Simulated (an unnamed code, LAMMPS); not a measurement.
# Gaps and forces of 47In2O3-53ZnO (mol %) with crystalline order left by the classical run (65 atoms) up the ladder of functionals, part 2 of 4

What does exact exchange change in 47In2O3-53ZnO (mol %) with crystalline order left by the classical run (65 atoms)?

unnamed code; Kohn-Sham DFT, PBE, PAW (set soft_2), plane waves.

The cell: 18 In, 10 Zn and 37 O. The quench rate of 30 K/ps far exceeds what a furnace or splat quench reaches. The starting topology of bonds comes from the classical model. The Brillouin zone is sampled at Γ only, in a cell whose shortest periodic width is 10 Å.

So far. Step 3 (Plane-wave single point): The r.m.s. force component of 0.30 eV/Å and the pressure of 1.8 GPa set the scale for the differences below.

**4. Functional HSE06**

HSE06 mixes in a quarter of exact exchange at short range, which counters self-interaction, at a higher cost.

This step: Kohn-Sham DFT, HSE06, PAW (set soft_2), plane waves (unnamed code).

Contents of input.yaml:

```yaml
crystal:
  lattice:
    - [9.52987, 0.0, 0.0]
    - [0.0, 9.52987, 0.0]
    - [0.0, 0.0, 9.52987]
  atoms:
    [... the 65 atom lines of step 3 ...]
kpoints:
  mp_grid: { grid: [1, 1, 1] }
hamiltonian:
  xc: hse06
scf:
  occupations: { method: fermi_dirac, width: 0.025 }
output:
  forces: true
  stress: true
  populations: true
  dos:
    method: { smearing: { sigma: 0.08 } }
    de: 0.1
    projected: { site_lists: { In: [In], O: [O], Zn: [Zn] } }
  eigenvalues: true
```

On the command line:

```console
$ dft run input.yaml --threads 4 --pin off --max-ram 8192MiB --backend cpu --events-out ev --progress --plain --runs-dir out
```

What it wrote:

```text
Warning: output.stress: scf.convergence.dr2_threshold = 1e-7 eV (the SCF's general default) is looser than the 1.6e-9 eV advised for a printed stress (1e-10 eV for each atom of the cell: 65, of which 16 are counted). What an SCF threshold leaves in a stress goes as its square root, and in the free energy as the threshold itself, and one threshold admits the most on a small cell: [...]
Warning: output.stress: scf.exx.energy_threshold = 1e-6 eV is looser than the 1.6e-7 eV advised for a stress under a hybrid functional (1e-8 eV for each atom of the cell: 65, of which 16 are counted). Every SCF of the exchange loop can meet its threshold on dr2 while the loop round them stops early: [...]
exact exchange: scf.exx.singularity resolves to wigner_seitz, which cuts the screened interaction at the faces of the exchange supercell's Wigner-Seitz cell, so that each pair interacts once, at the shortest of its separations (the periodic images that this leaves out come, [...]
[...]
Crystal: 65 atoms, lattice volume = 865.488 Å³
Basis set: ecut = 420 eV, 16879 PW (Γ), exchange–correlation on 128×128×128 points (8 copies of the dense FFT grid, shifted against one another)
Bands: 353, of which v1, the nominal top of the filled ones, is band 288 counted from 1 (287 counted from 0)
Symmetry: 1 space group operations
[...]
k-points: 1
[...]
SCF iter   1: F=—  HF=-154942.215949 eV  |F-HF|=—  |Δ(HF+E_count)|=         —  Δρ=2.84e-3  dr2=6.90e-2  ethr=1.77e-3  ⟨swp⟩=20.0  Hψ=1860  notcnv=8
[...]
SCF iter   3: F=—  HF=-154942.251007 eV  |F-HF|=—  |Δ(HF+E_count)|=   1.49e-2  Δρ=8.74e-4  dr2=5.37e-3  ethr=6.38e-7  ⟨swp⟩=7.0  Hψ=1853  notcnv=0  defer=3
eigensolver tolerance schedule calibrated: the retry pair's looser diagonalisation under-reported the residual by θ = 0.32 (0.25/decade); ethr = c·dr2/N_el runs at the constant in force after the calibration composes with the one it found (an armed cap, an earlier calibration), c = 1.6e-2
SCF iter   4: F=—  HF=-154942.251523 eV  |F-HF|=—  |Δ(HF+E_count)|=   5.16e-4  Δρ=4.03e-4  dr2=1.21e-3  ethr=1.52e-7  ⟨swp⟩=7.0  Hψ=1066  notcnv=0  defer=3
[...]
SCF iter   6: F=-154942.251550 eV  HF=-154942.251561 eV  |F-HF|=1.17e-5  |Δ(HF+E_count)|=   4.37e-5  Δρ=7.53e-5  dr2=3.75e-5  ethr=4.45e-9  ⟨swp⟩=5.0  Hψ=1041  notcnv=0
SCF 1 stopped early in 6 iterations: F = -154942.251550 eV  dr2 = 3.75e-5
[...]
Exchange kernel: α = 0.2500, screened, ω = 0.2079 Å⁻¹, Wigner–Seitz truncation, v(0) = 881.3576 eV·Å³, q-mesh 1×1×1, nearest image of the exchange supercell L = 9.53 Å, pair-density grid 48×48×48, without the augmentation charges, whose exchange is taken in its separable form (sized by the pseudopotential files, [...]
Frozen-core exchange: fock
SCF iter   1: F=—  HF=-155005.908955 eV  |F-HF|=—  |Δ(HF+E_count)|=         —  Δρ=1.62e-2  dr2=1.44e0  ethr=6.50e-8  ⟨swp⟩=20.0  Hψ=2339  notcnv=3
[...]
SCF iter   7: F=—  HF=-155005.770797 eV  |F-HF|=—  |Δ(HF+E_count)|=   1.22e-3  Δρ=1.28e-4  dr2=1.66e-4  ethr=6.50e-8  ⟨swp⟩=4.0  Hψ=956  notcnv=0
SCF iter   8: F=-155005.770753 eV  HF=-155005.770757 eV  |F-HF|=3.64e-6  |Δ(HF+E_count)|=   3.97e-5  Δρ=3.05e-5  dr2=1.91e-5  ethr=4.27e-9  ⟨swp⟩=4.0  Hψ=1094  notcnv=0
SCF 2 stopped early in 8 iterations: F = -155005.770753 eV  dr2 = 1.91e-5
  Residual-converged pass: ⟨swp⟩=3.0  Hψ=925  notcnv=0  max |occ|·‖R‖ = 4.3e-6 eV (tolerance 6.7e-6 eV)  dr2=1.91e-5  dr2_onsite=1.04e-6  max |Δocc| = 0.0e0
[...]
hybrid outer 1: dexx = +3.668e-1 eV, tail = 7.39e-4 eV
[...]
Frozen-core exchange: fock
SCF iter   1: F=—  HF=-155005.757360 eV  |F-HF|=—  |Δ(HF+E_count)|=         —  Δρ=9.37e-5  dr2=5.83e-5  ethr=6.42e-7  ⟨swp⟩=14.0  Hψ=857  notcnv=0
[...]
SCF iter   6: F=—  HF=-155005.757386 eV  |F-HF|=—  |Δ(HF+E_count)|=   3.63e-8  Δρ=1.15e-6  dr2=1.50e-8  ethr=3.19e-12  ⟨swp⟩=6.0  Hψ=1063  notcnv=0
SCF iter   7: F=-155005.757386 eV  HF=-155005.757386 eV  |F-HF|=1.75e-10  |Δ(HF+E_count)|=   2.85e-9  Δρ=2.82e-7  dr2=1.76e-9  ethr=2.80e-12 (applied; sched 1.00e-12)  ⟨swp⟩=3.0  Hψ=684  notcnv=0
SCF 3 converged in 7 iterations: F = -155005.757386 eV  dr2 = 1.76e-9
[...]
hybrid outer 2: dexx = +1.353e-5 eV, tail = 1.09e-7 eV, Δε = 3.03e-3 eV (about 4.77e-5 eV left of the loop's levels), ΔF = 7.29e-3 eV/Å (tail 1.09e-3)
[...]
Frozen-core exchange: fock
SCF iter   1: F=—  HF=-155005.757385 eV  |F-HF|=—  |Δ(HF+E_count)|=         —  Δρ=1.21e-6  dr2=7.37e-9  ethr=9.42e-11  ⟨swp⟩=20.0  Hψ=1076  notcnv=3
[...]
SCF iter   2: F=-155005.757385 eV  HF=-155005.757385 eV  |F-HF|=8.73e-10  |Δ(HF+E_count)|=  5.24e-10  Δρ=3.69e-7  dr2=1.13e-9  ethr=3.64e-12 (applied; sched 1.00e-12)  ⟨swp⟩=4.0  Hψ=889  notcnv=0
SCF 4 converged in 2 iterations: F = -155005.757385 eV  dr2 = 1.13e-9
[...]
hybrid SCF converged: 3 outer / 17 inner (+6 warm-up), last move |dexx| = 2.42e-9 eV, tail = 3.01e-9 eV
Stability not checked: this state was not tested for a lower state beside it, because the functional holds exact exchange (a hybrid, or Hartree-Fock), whose exchange loop this test does not read (fock_operator; see scf.lower_state_search)
Free energy (F): -155005.757385 eV
Frozen-core exchange: fock
[...]
Internal energy: -155005.757385 eV  (E = F + TS)
E sigma→0 (E₀):  -155005.757385 eV
Fermi energy:    7.559231 eV
[...]
Σ components = -155005.757385   (vs F -155005.757385, Δ=0.00e0)
--- Forces (eV/Å), atoms counted from 1 ---
  atom   1  In    -0.51245810     0.06788336    -0.26484802
  atom   2  In    -0.08830436     0.13912835    -0.02462694
  atom   3  In     0.18603365    -0.23372672     0.07940855
  atom   4  In     0.07914074    -0.02397482     0.18297218
[...]
atom  65  O      0.28719868     0.11273051     0.13073279
  max |Σ_I F_I| component: 6.98e-5 eV/Å
--- Stress (GPa, compression-positive) ---
       -3.457092      -3.179461      -3.312523
       -3.179461      -4.874350      -2.768382
       -3.312523      -2.768382      -4.558911
  P = ⅓ Tr σ = -4.2968 GPa (-42.968 kbar)
--- Band table (eV) ---
[...]
--- Löwdin populations: 65 sites ---
  site symbol       q [e]
     0     In     11.8523
     1     In     11.8678
     2     In     11.7169
[...]
64      O      6.8782
  spilling = 0.005128 (of n_electrons = 576.000000)
```

The job ended after 3.8 min (4 threads of Arm Neoverse V2, shared host; peak memory 2.6 GiB).

The program notes that the exchange threshold is loose for the stress and the SCF threshold is loose for the stress.

Forces differ from the reference by 103 meV/Å r.m.s., 35 % of their size; the pressure by -6.1 GPa and the gap by +1.6 eV. It took 3.8 min and 23 cycles; the reference's time can't be set against it, since the two runs asked for unlike analyses.

Numbers from this run:

| Property | Result |
| --- | --- |
| free energy | -155005.7574 eV |
| free energy per atom | -2384.7040 eV/atom |
| SCF cycles | 23 |
| pressure | -4.297 GPa |
| r.m.s. force component | 0.2636 eV/Å |
| longest force | 0.8558 eV/Å |
| Fermi energy | 7.559 eV |
| gap (highest filled to lowest empty level) | 2.212 eV |
| spilling of the projection | 0.005128 |

Length of the force by element and coordination:

| element | coordination | atoms | mean length of the force (eV/Å) | spread | least | most |
| --- | --- | --- | --- | --- | --- | --- |
| In | all | 18 | 0.403 | 0.156 | 0.167 | 0.703 |
| In | 4 | 4 | 0.488 | 0.149 | 0.309 | 0.703 |
| In | 5 | 2 | 0.479 | 0.0093 | 0.469 | 0.488 |
| In | 6 | 12 | 0.363 | 0.156 | 0.167 | 0.581 |
| O | all | 37 | 0.443 | 0.184 | 0.0554 | 0.856 |
| O | 3 | 9 | 0.307 | 0.217 | 0.0554 | 0.683 |
| O | 4 | 19 | 0.491 | 0.156 | 0.206 | 0.856 |
| O | 5 | 8 | 0.485 | 0.133 | 0.264 | 0.643 |
| O | 6 | 1 | 0.417 | 0 | 0.417 | 0.417 |
| Zn | all | 10 | 0.376 | 0.157 | 0.0559 | 0.646 |
| Zn | 4 | 2 | 0.618 | 0.0281 | 0.590 | 0.646 |
| Zn | 5 | 5 | 0.294 | 0.131 | 0.0559 | 0.441 |
| Zn | 6 | 3 | 0.352 | 0.0491 | 0.311 | 0.421 |

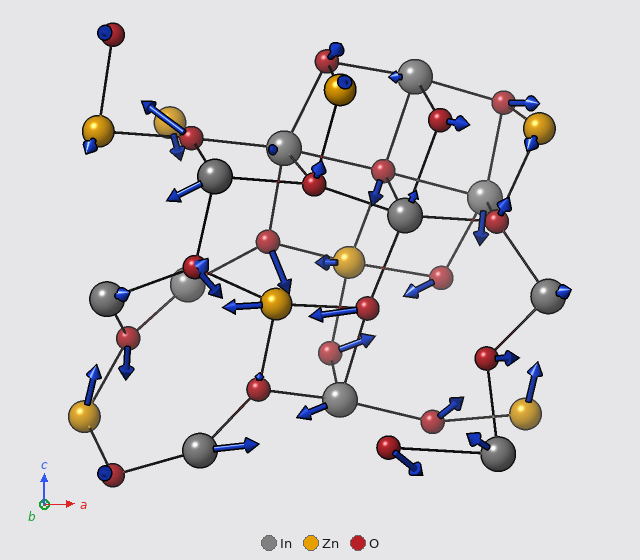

Forces as arrows; the longest in the cell is 0.856 eV/Å. Drawn is a slice 5 Å thick, seen along the normal of the ac plane.

Löwdin charges by element and coordination (they lack the spilled electrons, 0.045 e an atom on average):

| element | coordination | atoms | mean charge (e) | spread | least | most |
| --- | --- | --- | --- | --- | --- | --- |
| In | all | 18 | 1.20 | 0.0541 | 1.12 | 1.31 |
| In | 4 | 4 | 1.28 | 0.0149 | 1.27 | 1.31 |
| In | 5 | 2 | 1.22 | 0.002 | 1.22 | 1.22 |
| In | 6 | 12 | 1.17 | 0.0363 | 1.12 | 1.24 |
| O | all | 37 | -0.920 | 0.0649 | -1.06 | -0.806 |
| O | 3 | 9 | -0.866 | 0.0553 | -0.940 | -0.806 |
| O | 4 | 19 | -0.932 | 0.0517 | -1.01 | -0.860 |
| O | 5 | 8 | -0.954 | 0.07 | -1.06 | -0.861 |
| O | 6 | 1 | -0.905 | 0 | -0.905 | -0.905 |
| Zn | all | 10 | 1.53 | 0.006 | 1.52 | 1.54 |
| Zn | 4 | 2 | 1.53 | 0.01 | 1.52 | 1.54 |
| Zn | 5 | 5 | 1.53 | 0.0045 | 1.53 | 1.54 |
| Zn | 6 | 3 | 1.54 | 0.0028 | 1.53 | 1.54 |

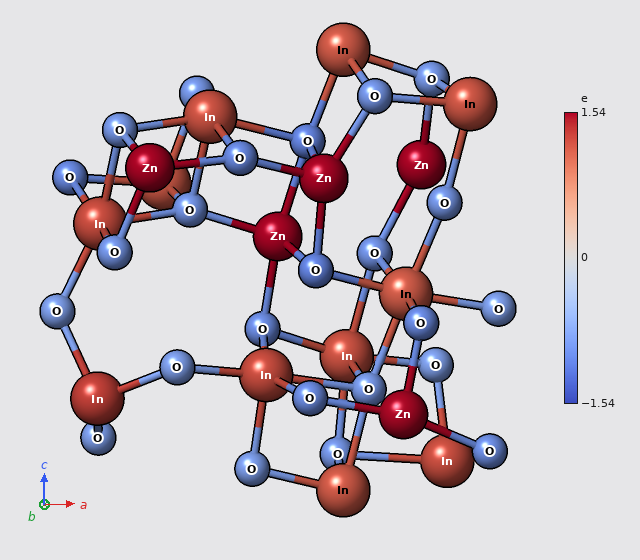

Atoms coloured by Löwdin charge. Drawn is a slice 6 Å thick, seen along the normal of the ac plane.

Density of states as counts of states in windows of 1 eV (from the Fermi level), total and the larger projections:

| from (eV) | to (eV) | total | O p | Zn d | In p | In s |
| --- | --- | --- | --- | --- | --- | --- |
| -10 | -8 | 0.0 | 0.0 | 0.0 | 0.0 | 0.0 |
| -8 | -7 | 62.3 | 8.6 | 50.4 | 0.7 | 1.7 |
| -7 | -6 | 48.4 | 7.8 | 37.0 | 0.5 | 2.2 |
| -6 | -5 | 33.8 | 20.0 | 5.4 | 2.3 | 3.6 |
| -5 | -4 | 30.0 | 21.2 | 1.9 | 2.9 | 1.2 |
| -4 | -3 | 36.5 | 29.9 | 1.3 | 3.3 | 0.3 |
| -3 | -2 | 54.9 | 48.8 | 1.5 | 2.3 | 0.2 |
| -2 | -1 | 55.8 | 51.4 | 1.8 | 0.6 | 0.1 |
| -1 | 0 | 0.3 | 0.2 | 0.0 | 0.0 | 0.0 |
| 0 | 1 | 0.0 | 0.0 | 0.0 | 0.0 | 0.0 |
| 1 | 2 | 2.0 | 0.1 | 0.0 | 0.0 | 0.9 |
| 2 | 4 | 0.0 | 0.0 | 0.0 | 0.0 | 0.0 |
| 4 | 5 | 12.0 | 3.3 | 0.0 | 2.0 | 3.9 |

The curve was stored every 0.100 eV, coarse against its broadening of 0.08 eV, so these counts are rough.

Between -21 and -10 eV lie 254 more states.

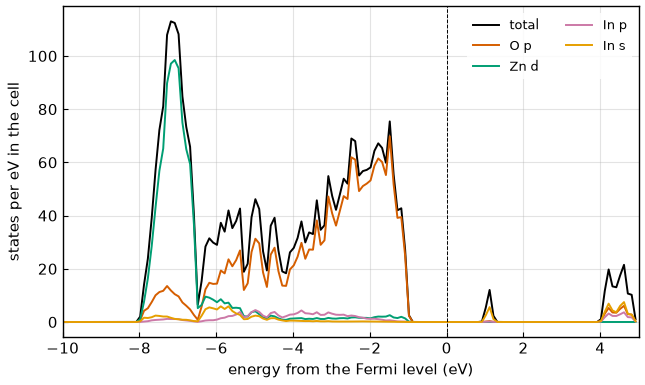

Total and projected density of states, with the broadening of the input.

The levels nearest the highest filled one (over half full), pooled over k-points and spins:

| level less the highest filled one (eV) | occupation |
| --- | --- |
| -0.198 | 2 |
| -0.182 | 2 |
| -0.113 | 2 |
| -0.0483 | 2 |
| -0.024 | 2 |
| 0 | 2 |
| 2.21 | 0 |
| 5.27 | 0 |
| 5.36 | 0 |
| 5.51 | 0 |
| 5.68 | 0 |
| 5.70 | 0 |

**5. Functional r2SCAN (500 eV)**

The meta-GGA r2SCAN uses the kinetic energy density as well as the density and its gradient. Besides, the cutoff goes from 420 to 500 eV.

This step: Kohn-Sham DFT, r2SCAN, PAW (set soft_2), plane waves (unnamed code).

input.yaml, as its differences from that of step 4:

```diff
@@ -10,3 +10,3 @@
 hamiltonian:
-  xc: hse06
+  xc: r2scan
 scf:
```

What it wrote:

```text
[...]
Crystal: 65 atoms, lattice volume = 865.488 Å³
Basis set: ecut = 500 eV, 21975 PW (Γ), exchange–correlation on 288×288×288 points (64 copies of the dense FFT grid, shifted against one another)
Bands: 353, of which v1, the nominal top of the filled ones, is band 288 counted from 1 (287 counted from 0)
Symmetry: 1 space group operations
[...]
k-points: 1
[...]
SCF iter   1: F=—  HF=-155313.935292 eV  |F-HF|=—  |Δ(HF+E_count)|=         —  Δρ=1.50e-2  dr2=1.27e0  dr2_τ=1.95e0  ethr=1.77e-3  ⟨swp⟩=6.0  Hψ=1372  notcnv=0  defer=16
[...]
SCF iter  10: F=—  HF=-155314.585942 eV  |F-HF|=—  |Δ(HF+E_count)|=   2.09e-7  Δρ=6.68e-6  dr2=2.93e-7  dr2_τ=3.64e-8  ethr=2.18e-10  ⟨swp⟩=2.0  Hψ=583  notcnv=0  defer=58
SCF iter  11: F=-155314.585942 eV  HF=-155314.585942 eV  |F-HF|=2.09e-8  |Δ(HF+E_count)|=   6.01e-8  Δρ=1.57e-6  dr2=2.79e-8  dr2_τ=1.46e-9  ethr=1.74e-11  ⟨swp⟩=12.0  Hψ=1815  notcnv=0
SCF 1 converged in 11 iterations: F = -155314.585942 eV  dr2 = 2.79e-8
[...]
SCF converged after 11 iterations
Free energy (F): -155314.585942 eV
[...]
Internal energy: -155314.585942 eV  (E = F + TS)
E sigma→0 (E₀):  -155314.585942 eV
Fermi energy:    7.845175 eV
[...]
Σ components = -155314.585942   (vs F -155314.585942, Δ=0.00e0)
--- Forces (eV/Å), atoms counted from 1 ---
  atom   1  In    -0.47148672     0.10944711    -0.23522804
  atom   2  In    -0.05819916     0.15933893    -0.00330384
  atom   3  In     0.16305474    -0.36045859     0.05436107
  atom   4  In     0.07165978    -0.00776745     0.15260730
[...]
atom  65  O      0.39235944     0.07454412     0.08783590
  max |Σ_I F_I| component: 6.56e-5 eV/Å
--- Stress (GPa, compression-positive) ---
       -3.089202      -2.899162      -3.109530
       -2.899163      -4.624596      -2.605303
       -3.109530      -2.605304      -4.284852
  P = ⅓ Tr σ = -3.9996 GPa (-39.996 kbar)
--- Band table (eV) ---
[...]
--- Löwdin populations: 65 sites ---
  site symbol       q [e]
     0     In     11.8601
     1     In     11.8768
     2     In     11.7401
[...]
64      O      6.8689
  spilling = 0.005032 (of n_electrons = 576.000000)
```

Wall time 34 s (4 threads); peak memory 2.4 GiB; 2.2 min of CPU time.

Forces differ from the reference by 56 meV/Å r.m.s., 19 % of their size; the pressure by -5.8 GPa and the gap by +0.50 eV. It took 34 s and 11 cycles; the reference's time can't be set against it, since the two runs asked for unlike analyses.

**6. Functional LDA**

LDA has no gradient correction and tends to overbind.

This step: Kohn-Sham DFT, LDA, PAW (set soft_2), plane waves (unnamed code).

input.yaml, as its differences from that of step 5:

```diff
@@ -10,3 +10,3 @@
 hamiltonian:
-  xc: r2scan
+  xc: lda
 scf:
```

What it wrote:

```text
[...]
Crystal: 65 atoms, lattice volume = 865.488 Å³
Basis set: ecut = 420 eV, 16879 PW (Γ)
Bands: 353, of which v1, the nominal top of the filled ones, is band 288 counted from 1 (287 counted from 0)
Symmetry: 1 space group operations
[...]
k-points: 1
[...]
SCF iter   1: F=—  HF=-151233.601975 eV  |F-HF|=—  |Δ(HF+E_count)|=         —  Δρ=1.88e-2  dr2=2.62e0  ethr=1.77e-3  ⟨swp⟩=6.0  Hψ=1486  notcnv=0  defer=12
[...]
SCF iter  11: F=—  HF=-151232.869394 eV  |F-HF|=—  |Δ(HF+E_count)|=   5.83e-8  Δρ=3.94e-6  dr2=1.80e-7  ethr=1.42e-10  ⟨swp⟩=2.0  Hψ=377  notcnv=0  defer=58
SCF iter  12: F=-151232.869394 eV  HF=-151232.869394 eV  |F-HF|=3.47e-8  |Δ(HF+E_count)|=   5.57e-8  Δρ=2.60e-6  dr2=6.08e-8  ethr=1.74e-11  ⟨swp⟩=11.0  Hψ=1688  notcnv=0
SCF 1 converged in 12 iterations: F = -151232.869394 eV  dr2 = 6.08e-8
[...]
SCF converged after 12 iterations
Free energy (F): -151232.869394 eV
[...]
Internal energy: -151232.869364 eV  (E = F + TS)
E sigma→0 (E₀):  -151232.869379 eV
Entropy (-TS):   -0.000030 eV (-0.000 meV/atom)
Fermi energy:    7.495275 eV
[...]
Σ components = -151232.869394   (vs F -151232.869394, Δ=0.00e0)
--- Forces (eV/Å), atoms counted from 1 ---
  atom   1  In    -0.48672635     0.10132909    -0.22542827
  atom   2  In    -0.07861424     0.16563731    -0.04289709
  atom   3  In     0.16383088    -0.19071771     0.05003714
  atom   4  In     0.08581083    -0.01714071     0.20515960
[...]
atom  65  O      0.44814084     0.09906669     0.03690559
  max |Σ_I F_I| component: 1.23e-4 eV/Å
--- Stress (GPa, compression-positive) ---
       -8.094124      -2.899601      -3.059797
       -2.899601      -9.125835      -2.442554
       -3.059797      -2.442554      -8.825611
  P = ⅓ Tr σ = -8.6819 GPa (-86.819 kbar)
--- Band table (eV) ---
[...]
--- Löwdin populations: 65 sites ---
  site symbol       q [e]
     0     In     12.0040
     1     In     12.0212
     2     In     11.8732
[...]
64      O      6.7853
  spilling = 0.005076 (of n_electrons = 576.000000)
```

Elapsed: 13 s, on 4 threads; peak memory 1.1 GiB; 47 s of CPU time.

Forces differ from the reference by 117 meV/Å r.m.s., 40 % of their size; the pressure by -10 GPa and the gap by -0.11 eV.

(Continued in part 3 of 4.)

[Logs are printed without paths, hosts, clocks, repeated set-up lines and the standing remarks that a program may print on its own settings, such as how far it seeks lower states.]

[Hosts, paths, dates, database ids (printed as entryN), source tags and the programs' standing remarks are cut or masked in the printed files.]
